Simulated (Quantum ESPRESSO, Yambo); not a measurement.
## A GW run on CaO (honeycomb monolayer) in Yambo, with inputs changed

A base run on CaO (honeycomb monolayer), then changed inputs.

Program: Yambo 5.3.0. Level of theory: PBE and many-body steps on it, plane waves. Results are calculated unless marked as measured.

## Step 1: The structure

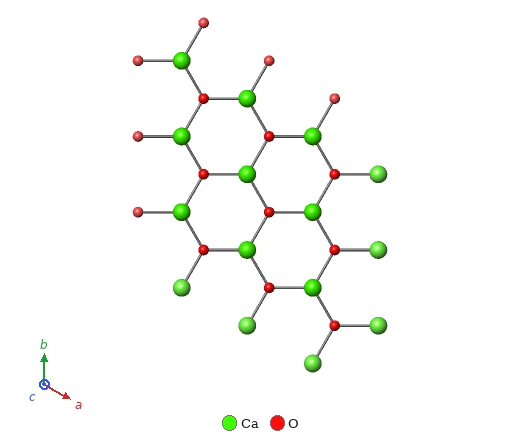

The cell as given, from above (calcium green, oxygen red). 3×3×1 cells are drawn. Some periodic images of atoms are drawn too.

The cell holds 2 atoms: 1 Ca and 1 O. Cell: a = 3.770 Å, b = 3.770 Å, c = 14.000 Å, α = 90.0°, β = 90.0°, γ = 120.0°. Vacuum lies along c.

Coordinates:

```cif
data_structure
_symmetry_space_group_name_H-M 'P 1'
_symmetry_Int_Tables_number 1
_cell_length_a 3.7697
_cell_length_b 3.7697
_cell_length_c 14.0000
_cell_angle_alpha 90.000
_cell_angle_beta 90.000
_cell_angle_gamma 120.000
_cell_volume 172.29
loop_
_atom_site_label
_atom_site_type_symbol
_atom_site_fract_x
_atom_site_fract_y
_atom_site_fract_z
_atom_site_occupancy
Ca1 Ca 0.33333 0.66667 0.49995 1
O2 O 0.66667 0.33333 0.50005 1
```

The structure was relaxed with PBE. The runs that relaxed it are not among those shown.

## Step 2: Base

This step: Yambo 5.3.0; G0W0 on PBE, plane waves, norm-conserving pseudopotentials.

G0W0 replaces the xc potential by the self-energy, built once from these orbitals. Only a window of levels is corrected, while the sums run over the empty bands that the input names.

The input, gw2.in:

```
HF_and_locXC
gw0
dyson
ppa
em1d
rim_cut
rim_w
RandQpts= 3000000
RandGvec= 100 RL
CUTGeo= "slab z"
RandGvecW= 9 RL
EXXRLvcs= 72 Ry
VXCRLvcs= 288 Ry
Chimod= "HARTREE"
% BndsRnXp
 1 | 217 |
%
NGsBlkXp= 13 Ry
% LongDrXp
 1 | 1 | 0 |
%
% GbndRnge
 1 | 217 |
%
DysSolver= "n"
ExtendOut
PPAPntXp= 27.21138 eV
% QPkrange
 4 | 4 | 7 | 10 |
 1 | 1 | 7 | 10 |
%
```

Launch:

```sh
$ OMP_NUM_THREADS=1 mpirun -n 4 yambo -F gw2.in -J gw2 -C gw2 > gw2.log
```

Output:

```text
 Yambo, version 5.3.0

 [02] CORE Variables Setup
 =========================

  [... cell, symmetries and grids as in the set-up ...]

  [02.05] Energies & Occupations
  ==============================

  [X] === General ===
  [X] Electronic Temperature                        :  0.000000  0.000000 [eV K]
  [X] Bosonic    Temperature                        :  0.000000  0.000000 [eV K]
  [X] Finite Temperature mode                       : no
  [X] El. density                                   :  0.92865E+23 [cm-3]
  [X] Fermi Level                                   : -2.375953 [eV]

  [X] === Gaps and Widths ===
  [X] Conduction Band Min                           :  2.570495 [eV]
  [X] Valence Band Max                              :  0.000000 [eV]
  [X] Filled Bands                                  :   8
  [X] Empty Bands                                   :     9   459
  [X] Direct Gap                                    :  2.985018 [eV]
  [X] Direct Gap localized at k                     :  1
  [X] Indirect Gap                                  :  2.570495 [eV]
  [X] Indirect Gap between kpts                     :   4   1
  [X] Last valence band width                       :  0.429781 [eV]
  [X] 1st conduction band width                     :  2.696755 [eV]

 [03] Transferred momenta grid and indexing
 ==========================================

 IBZ Q-points                                      :   7
 BZ  Q-points                                      :   36

 K/Q-points units:
 rlu = crystal or reduced units; cc = cartesian coordinates; iku = interal k-units

 Q [1]          [rlu]:  0.000000  0.000000  0.000000
 Q [2]          [rlu]:  0.19205E-17  0.16667       0.0000
 Q [3]          [rlu]:  0.38411E-17  0.33333       0.0000
 Q [4]          [rlu]: -0.57616E-17 -0.50000       0.0000
 Q [5]          [rlu]:  0.166667  0.166667  0.000000
 Q [6]          [rlu]:  0.166667  0.333333  0.000000
 Q [7]          [rlu]:  0.333333  0.333333  0.000000

 [04] Coloumb potential Random Integration (RIM)
 ===============================================

 Performing RIM of v_slab

  [04.01] RIM initialization
  ==========================

  * Diagonal components only detected *

  8 x (sBL volume)        :  0.047409 [a.u.]
  sBZ random points       :  3000000
  Points outside the sBZ  :  24001124
  RL volume               :  0.213342 [a.u.]
  Integrated volume       :  0.213332 [a.u.]

  [04.02] RIM integrals
  =====================

  Gamma point sphere radius             :  0.039857 [a.u.]
  Points outside the sphere             :  2398760
  [Int_sBZ(q=0) 1/q^2]*(Vol_sBZ)^(-1/3) =:  7.457720
                                 should be <:  7.795600

  Summary of Coulomb integrals for non-metallic bands |Q|[au] RIM/Bare

  Q [1] 0.100000E-4 0.956658 * Q [2] 0.169744 0.983619
  Q [5] 0.294006 1.020079 * Q [3] 0.339489 1.020790
  Q [6] 0.449101 1.016696 * Q [4] 0.509233 1.014242
  Q [7] 0.588012 1.011019
  Non-periodic chartesian directions : none
  Optical renormalization            :  26.45617 [au]
  Polarizability dimension           : length

 [05] Coloumb potential CutOffslab
 =================================

 Cut directionsZ
 Slab Cutoff:Z
 Symmetry test passed : yes

 [06] Dipoles
 ============

  [06.01] Setup: observables and procedures
  =========================================

 [07] Dynamic Dielectric Matrix (PPA)
 ====================================

 [WR./gw2//ndb.pp]---------------------------------------------------------------
  Brillouin Zone Q/K grids (IBZ/BZ)                :    7   36    7   36
  RL vectors                                       :  14579 [WF]
  Coulomb cutoff potential                         : slab z
  Electronic Temperature                           :  0.000000 [K]
  Bosonic    Temperature                           :  0.000000 [K]
  PPA    diel. fun.  energies                      : Perdew, Burke & Ernzerhof(X)+Perdew, Burke & Ernzerhof(C)
  wavefunctions                                    : Perdew, Burke & Ernzerhof(X)+Perdew, Burke & Ernzerhof(C)
[...]
X poles                                          :  100.0000 [o/o]
  RL vectors in the sum                            :  14579
  [r,Vnl] included                                 : yes
  Field direction                                  :  0.707107E-5  0.707107E-5   0.00000
  BZ energy Double Grid                            : no
  BZ energy DbGd points                            : 0
  BZ Q point size factor                           : -1.000000
  X Optical Averaged directions                    : none

 [08] Local Exchange-Correlation + Non-Local Fock
 ================================================

 [VXC] Plane waves :   95969
 [EXS] Plane waves :  12035

 QP @ state[ 1 ] K range:  1  1
 QP @ state[ 1 ] b range:   7  10
 QP @ state[ 2 ] K range:   4   4
 QP @ state[ 2 ] b range:   7  10

 [xc] Functional : Perdew, Burke & Ernzerhof(X)+Perdew, Burke & Ernzerhof(C)
 [xc] LIBXC used to calculate xc functional
  PP Number of Atomic Species                      :  2
  NLCC RL compoments                               :   95969
  PP Number of Atomic Species                      :  2
  NLCC RL compoments                               :   95969

 [xc] E_xc :  -8.715944 [Ha]
      E_xc :  -17.43189 [Ry]

  Local XC kind (lXC) : Perdew, Burke & Ernzerhof(X)+Perdew, Burke & Ernzerhof(C)
  Non-Local XC kind (nlXC) : Hartree-Fock

  Corrections @ K [1] :  [eV]
 <7|nlXC|7> = -23.45888  0.75211E-17 <7|lXC|7> = -18.01763 -0.37763E-15
 <8|nlXC|8> = -20.90460 -0.11273E-16 <8|lXC|8> = -15.80511  0.18882E-15
 <9|nlXC|9> = -1.643512 -0.35202E-18 <9|lXC|9> = -4.277265  0.000000
 <10|nlXC|10> = -1.985724  0.90439E-18 <10|lXC|10> = -3.655656 -0.94408E-16

  Corrections @ K [4] :  [eV]
 <7|nlXC|7> = -21.63428 -0.13638E-16 <7|lXC|7> = -16.55671  0.18882E-15
 <8|nlXC|8> = -24.49233  0.40303E-17 <8|lXC|8> = -19.09007  0.18882E-15
 <9|nlXC|9> = -3.742871 -0.35036E-18 <9|lXC|9> = -8.189137 -0.47204E-16
 <10|nlXC|10> = -3.678272 -0.47492E-19 <10|lXC|10> = -7.611162 -0.94408E-16

 [09] Dyson equation: Newton solver
 ==================================

  [09.01] RIM-W interpolation
  ===========================

  [WARNING] RIM-W works only for 2D semiconductors with slab cutoff
  Found compatible q grid: 2D
  q_min[ 1 ]:  0.16667      0.49006E-11   0.0000     [rlu]
   0.166667  0.083333  0.000000 [iku]
  q_min[ 2 ]:  0.19205E-17  0.16667       0.0000     [rlu]
   0.15316E-10  0.16667       0.0000     [iku]
  G-vectors :   9
  G-vectors loaded:   61
  Number of interpolated frequencies:  2

  Evaluating coefficients q = 0
  Evaluating coefficients q = 0

  [09.02] RIM-W integrals
  =======================

  8 x (sBL volume)        :  0.047409 [a.u.]
  sBZ random points       :  3000000
  Points outside the sBZ  :  24001124
  RL volume               :  0.213342 [a.u.]
  Integrated volume       :  0.213332 [a.u.]

  [09.03] RIM integrals
  =====================

  Comparison between head Wc = W - v averages: < Wc > [au] RIM-W/RIM

   < -Wc [Q = 1] > 0.933120E-2 0.439291E-5 * < -Wc [Q = 2] > 0.002499 0.002396
   < -Wc [Q = 3] > 0.507950E-3 0.499397E-3 * < -Wc [Q = 4] > 0.173427E-3 0.171527E-3
   < -Wc [Q = 5] > 0.726787E-3 0.712812E-3 * < -Wc [Q = 6] > 0.245997E-3 0.243355E-3
   < -Wc [Q = 7] > 0.117008E-3 0.116256E-3

  Comparison between head Wc = W - v averages: < Wc > [au] RIM-W/RIM

   < -Wc [G = 1,G`=0] > 0.933120E-2 0.439291E-5 * < -Wc [G = 2,G`=0] >-0.001079 0.000000
   < -Wc [G = 3,G`=0] >-0.001079 0.000000 * < -Wc [G = 4,G`=0] > 0.826858E-4  0.00000
   < -Wc [G = 5,G`=0] > 0.826858E-4  0.00000 * < -Wc [G = 6,G`=0] >-0.529066E-4  0.00000
   < -Wc [G = 7,G`=0] >-0.529066E-4  0.00000 * < -Wc [G = 8,G`=0] > 0.666061E-5  0.00000
   < -Wc [G = 9,G`=0] > 0.666061E-5  0.00000

 [10] G0W0 (W PPA)
 =================

 [  GW  ] Bands range     :    1  217
 [GW/PPA] G damping       :  0.100000 [eV]

 QP @ state[ 1 ] K range:  1  1
 QP @ state[ 1 ] b range:   7  10
 QP @ state[ 2 ] K range:   4   4
 QP @ state[ 2 ] b range:   7  10

  Sc/G bands                                       :    1  217
  Sc/G damping                                     :  0.100000 ev
  Sc bands terminator                              : no
  Sx RL components                                 :  12035

  QP @ state[ 1 ] K range                          :  1  1
  QP @ state[ 1 ] b range                          :   7  10
  QP @ state[ 2 ] K range                          :   4   4
  QP @ state[ 2 ] b range                          :   7  10
  GF energies kind                                 : Perdew, Burke & Ernzerhof(X)+Perdew, Burke & Ernzerhof(C)
  GF WF`s kind                                     : Perdew, Burke & Ernzerhof(X)+Perdew, Burke & Ernzerhof(C)
  Xs energies kind                                 : Perdew, Burke & Ernzerhof(X)+Perdew, Burke & Ernzerhof(C)
  Xs WF`s kind                                     : Perdew, Burke & Ernzerhof(X)+Perdew, Burke & Ernzerhof(C)

 [14] Game Over & Game summary
```

Wall time 16 min (4 MPI ranks of Arm Neoverse V1, shared host); peak memory 2.8 GiB.

Numbers from this step:

```yaml
g0w0_gap_on_the_points_computed: 4.925 eV
starting_gap_on_the_mesh: 2.570 eV
k_of_the_valence_top: 0, -0.5, 0
k_of_the_conduction_bottom: 0, 0, 0
least_direct_g0w0_gap_on_the_computed_points: 5.674 eV
z_at_the_valence_top: 0.7885
z_at_the_conduction_bottom: 0.9126
```

The gap on the mesh goes from 2.57 eV to 4.93 eV, a correction of +2.35 eV.

## Step 3: Damping of G

gw6.in, as its differences from gw2.in of step 2:

```diff
@@ -31 +31,2 @@
 %
+GDamping= 0.5 eV
```

Launch:

```sh
$ OMP_NUM_THREADS=1 mpirun -n 4 yambo -F gw6.in -J gw6,gw2_W -C gw6 > gw6.log
```

Output:

```text
 Yambo, version 5.3.0

 [02] CORE Variables Setup
 =========================

  [... cell, symmetries and grids as in the set-up ...]

  [02.05] Energies & Occupations
  ==============================

  [X] === General ===
  [X] Electronic Temperature                        :  0.000000  0.000000 [eV K]
  [X] Bosonic    Temperature                        :  0.000000  0.000000 [eV K]
  [X] Finite Temperature mode                       : no
  [X] El. density                                   :  0.92865E+23 [cm-3]
  [X] Fermi Level                                   : -2.375953 [eV]

  [X] === Gaps and Widths ===
  [X] Conduction Band Min                           :  2.570495 [eV]
  [X] Valence Band Max                              :  0.000000 [eV]
  [X] Filled Bands                                  :   8
  [X] Empty Bands                                   :     9   459
  [X] Direct Gap                                    :  2.985018 [eV]
  [X] Direct Gap localized at k                     :  1
  [X] Indirect Gap                                  :  2.570495 [eV]
  [X] Indirect Gap between kpts                     :   4   1
  [X] Last valence band width                       :  0.429781 [eV]
  [X] 1st conduction band width                     :  2.696755 [eV]

 [03] Transferred momenta grid and indexing
 ==========================================

 IBZ Q-points                                      :   7
 BZ  Q-points                                      :   36

 K/Q-points units:
 rlu = crystal or reduced units; cc = cartesian coordinates; iku = interal k-units

 Q [1]          [rlu]:  0.000000  0.000000  0.000000
 Q [2]          [rlu]:  0.19205E-17  0.16667       0.0000
 Q [3]          [rlu]:  0.38411E-17  0.33333       0.0000
 Q [4]          [rlu]: -0.57616E-17 -0.50000       0.0000
 Q [5]          [rlu]:  0.166667  0.166667  0.000000
 Q [6]          [rlu]:  0.166667  0.333333  0.000000
 Q [7]          [rlu]:  0.333333  0.333333  0.000000

 [04] Coloumb potential Random Integration (RIM)
 ===============================================

 Summary of Coulomb integrals for non-metallic bands |Q|[au] RIM/Bare

 Q [1] 0.100000E-4 0.956658 * Q [2] 0.169744 0.983619
 Q [5] 0.294006 1.020079 * Q [3] 0.339489 1.020790
 Q [6] 0.449101 1.016696 * Q [4] 0.509233 1.014242
 Q [7] 0.588012 1.011019
 Non-periodic chartesian directions : none
 Optical renormalization            :  26.45617 [au]
 Polarizability dimension           : length

 [05] Coloumb potential CutOff slab z
 ====================================

 [06] Dipoles
 ============

  [06.01] Setup: observables and procedures
  =========================================

 [07] Dynamic Dielectric Matrix (PPA)
 ====================================

  Sc/G bands                                       :    1  217
  Sc/G damping                                     :  0.500000 ev
  Sc bands terminator                              : no
  Sx RL components                                 :  12035

  QP @ state[ 1 ] K range                          :  1  1
  QP @ state[ 1 ] b range                          :   7  10
  QP @ state[ 2 ] K range                          :   4   4
  QP @ state[ 2 ] b range                          :   7  10
  GF energies kind                                 : Perdew, Burke & Ernzerhof(X)+Perdew, Burke & Ernzerhof(C)
  GF WF`s kind                                     : Perdew, Burke & Ernzerhof(X)+Perdew, Burke & Ernzerhof(C)
  Xs energies kind                                 : Perdew, Burke & Ernzerhof(X)+Perdew, Burke & Ernzerhof(C)
  Xs WF`s kind                                     : Perdew, Burke & Ernzerhof(X)+Perdew, Burke & Ernzerhof(C)

 [14] Game Over & Game summary
```

Run time: 7.7 min. Hardware: 4 MPI ranks; peak memory 2.8 GiB; 31 min of CPU time.

This step gave:

```yaml
g0w0_gap_on_the_points_computed: 4.928 eV
starting_gap_on_the_mesh: 2.570 eV
k_of_the_valence_top: 0, -0.5, 0
k_of_the_conduction_bottom: 0, 0, 0
least_direct_g0w0_gap_on_the_computed_points: 5.677 eV
z_at_the_valence_top: 0.7887
z_at_the_conduction_bottom: 0.9128
```

Against G0W0 in Yambo (6×6×1 mesh, 217 bands, screening to 176.9 eV, Godby-Needs plasmon pole), the gap moves by +0.003 eV.

## Step 4: Scissors in G

gw7.in, as its differences from gw6.in of step 3:

```diff
@@ -31,2 +31,4 @@
 %
-GDamping= 0.5 eV
+% GfnQP_E
+ 0.5 | 1.0 | 1.0 |
+%
```

Launch:

```sh
$ OMP_NUM_THREADS=1 mpirun -n 4 yambo -F gw7.in -J gw7,gw2_W -C gw7 > gw7.log
```

Output:

```text
 Yambo, version 5.3.0

 [02] CORE Variables Setup
 =========================

  [... cell, symmetries and grids as in the set-up ...]

  [02.05] Energies & Occupations
  ==============================

  [X] === General ===
  [X] Electronic Temperature                        :  0.000000  0.000000 [eV K]
  [X] Bosonic    Temperature                        :  0.000000  0.000000 [eV K]
  [X] Finite Temperature mode                       : no
  [X] El. density                                   :  0.92865E+23 [cm-3]
  [X] Fermi Level                                   : -2.375953 [eV]

  [X] === Gaps and Widths ===
  [X] Conduction Band Min                           :  2.570495 [eV]
  [X] Valence Band Max                              :  0.000000 [eV]
  [X] Filled Bands                                  :   8
  [X] Empty Bands                                   :     9   459
  [X] Direct Gap                                    :  2.985018 [eV]
  [X] Direct Gap localized at k                     :  1
  [X] Indirect Gap                                  :  2.570495 [eV]
  [X] Indirect Gap between kpts                     :   4   1
  [X] Last valence band width                       :  0.429781 [eV]
  [X] 1st conduction band width                     :  2.696755 [eV]

 [03] Transferred momenta grid and indexing
 ==========================================

 IBZ Q-points                                      :   7
 BZ  Q-points                                      :   36

 K/Q-points units:
 rlu = crystal or reduced units; cc = cartesian coordinates; iku = interal k-units

 Q [1]          [rlu]:  0.000000  0.000000  0.000000
 Q [2]          [rlu]:  0.19205E-17  0.16667       0.0000
 Q [3]          [rlu]:  0.38411E-17  0.33333       0.0000
[...]
[G+QP] Indirect Gap between kpts                  :   4   1
  [G+QP] Last valence band width                    :  0.429781 [eV]
  [G+QP] 1st conduction band width                  :  2.696755 [eV]

  [coarse-grid] Minimum Bare Gap        [ev]:  2.570495
  [coarse-grid] Minimum Gap Correction  [ev]:  0.500000

  Eqp @ K [1]
  -37.77164 -19.07240 -18.66868 -18.66868 -14.69908  -0.83953  -0.83953  -0.41452
   3.070495  4.385820  4.790727  6.862223  7.005262  7.650280  7.976322  7.976322
  Eqp @ K [2]
  -37.76504 -19.06493 -18.85065 -18.68619 -14.47621  -0.95671  -0.64599  -0.42978
[...]
Eqp @ K [3]
[...]
Eqp @ K [4]
[...]
Eqp @ K [5]
[...]
Eqp @ K [6]
[...]
Eqp @ K [7]
  -37.74184 -19.30582 -19.03870 -18.83200 -13.80224  -0.69322  -0.45212  -0.08200
   5.767250  5.901494  6.296408  8.108117  8.219567  8.377154  8.910849  9.261409

 [07] Dipoles
 ============

  [07.01] Setup: observables and procedures
  =========================================

 [08] Dynamic Dielectric Matrix (PPA)
 ====================================

  Sc/G bands                                       :    1  217
  Sc/G damping                                     :  0.100000 ev
  Sc bands terminator                              : no
  Sx RL components                                 :  12035

  QP @ state[ 1 ] K range                          :  1  1
  QP @ state[ 1 ] b range                          :   7  10
  QP @ state[ 2 ] K range                          :   4   4
  QP @ state[ 2 ] b range                          :   7  10
  GF energies kind                                 : Perdew, Burke & Ernzerhof(X)+Perdew, Burke & Ernzerhof(C)+ user defined corrections @E
  GF WF`s kind                                     : Perdew, Burke & Ernzerhof(X)+Perdew, Burke & Ernzerhof(C)
  Xs energies kind                                 : Perdew, Burke & Ernzerhof(X)+Perdew, Burke & Ernzerhof(C)
  Xs WF`s kind                                     : Perdew, Burke & Ernzerhof(X)+Perdew, Burke & Ernzerhof(C)

 [15] Game Over & Game summary
```

It took 7.5 min on 4 MPI ranks; peak memory 2.8 GiB.

Numbers from this step:

* G0W0 gap on the points computed: 4.954 eV
* starting gap on the mesh: 2.570 eV
* k of the valence top: 0, -0.5, 0
* k of the conduction bottom: 0, 0, 0
* least direct G0W0 gap on the computed points: 5.702 eV
* Z at the valence top: 0.7891
* Z at the conduction bottom: 0.9165

The program's own table gives 4.996 eV, which is too large where the input levels are shifted: this version takes Σc at the unshifted level E₀, yet steps from the shifted one. The value above is the Newton step from E₀, E₀ + Z(Σc + Σx − Vxc), rebuilt from the printed columns.

[end of part 1 of 2]

[Paths, hosts, dates, memory and timing lines, banners, echoed tables and standing remarks are left out of the program output.]

[Logs are printed without paths, hosts, clocks, repeated set-up lines and the standing remarks that a program may print on its own settings, such as how far it seeks lower states.]

[Runs of the session that timed out or met a known fault of the program may be left out.]

[Hosts, paths, dates, database ids (printed as entryN), source tags and the programs' standing remarks are cut or masked in the printed files.]

[This study's Quantum ESPRESSO runs used version 7.5.]
